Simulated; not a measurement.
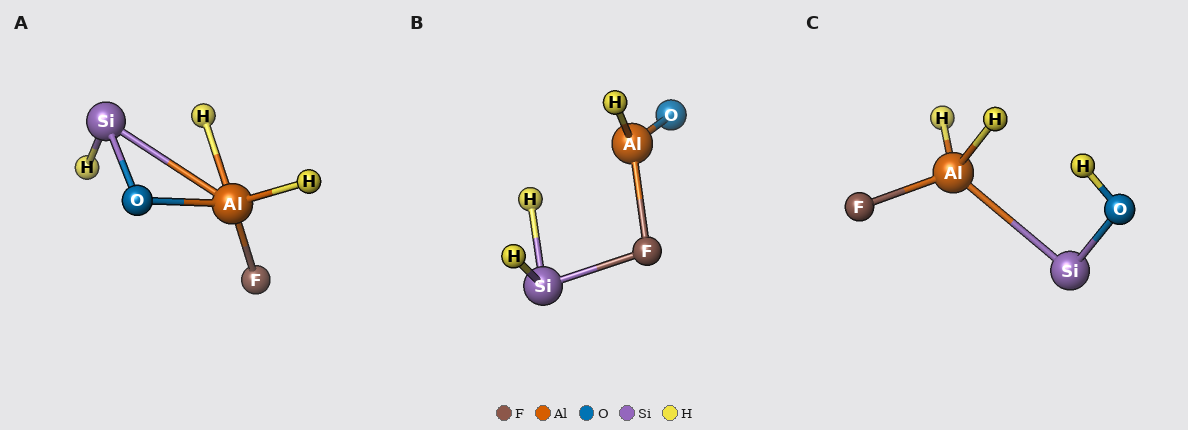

3 stationary structures of one formula. Charge −1, singlet. Geometries: PBE-D4/def2-SVPD. Electronic energies: PBE-D4/def2-SVPD, without zero-point energy. No frequency run is at hand to confirm each as a minimum. Each is one conformer, not always the lowest.

> Which structure is the most stable?

A is lowest (C1); C lies 1.584 eV above it (C1), B lies 2.082 eV above it (C1).

Time and hardware: 3 timed runs behind this (inputs of 7 atoms) needed 22 to 46 s of wall time each, on 2 threads of Arm Neoverse V1. The hosts were shared, so the times are rough. The program was a development build.
